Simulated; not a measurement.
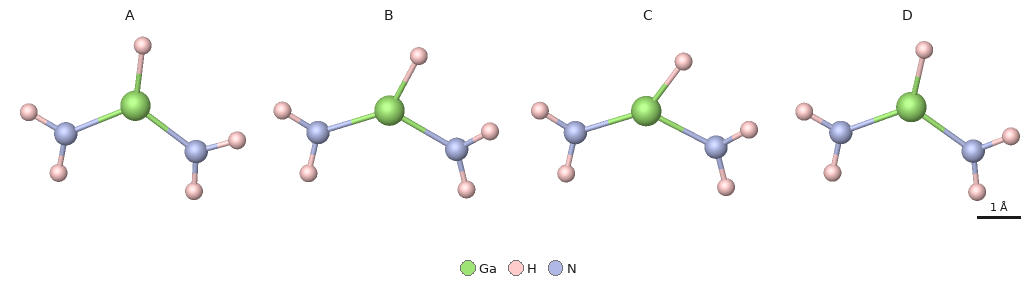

4 geometries from one relaxation of GaN2H5, in shuffled order. The picture is a ball-and-stick view, seen at a tilt.

The run was meant to prepare an end point of a later path (reaction) calculation, from a guessed geometry; whether the relaxed structure still is that end point isn't judged here.

Method: RKS r2SCAN-D4/def2-SVP. Settings: no spin polarisation; force threshold 0.03 eV/Å; at most 50 steps.

Q: Put them in the order of the run, from the start to the converged end.

A: C, B, D, A. They are steps 0, 1, 3, 7, at +14.3 kcal/mol, +6.76 kcal/mol, +1.20 kcal/mol relative to the last. The energy falls by 14.3 kcal/mol in 7 geometry steps. Largest force component: 1.9 eV/Å at the start, 0.0041 eV/Å at the end. The atom that moves furthest after the best rigid fit is an H atom (0.67 Å). Largest moves by element: H 0.67 Å, N 0.22 Å, Ga 0.22 Å. Some distances before and after: Ga–N 1.873 → 1.813 Å, Ga–N 1.799 → 1.813 Å. Among the angles between lasting bonds that change: H–Ga–N 84.8° → 121.7°, H–Ga–N 145.3° → 121.7°, N–Ga–N 129.0° → 116.6°.

The r2SCAN-D4/def2-SVP relaxation behind this (8 atoms in its input) took 22 s of wall time on 2 threads of AMD EPYC 7R43 (Zen 3), with a peak memory of 0.16 GiB. The host was shared, so the time is rough. The program was a development build.
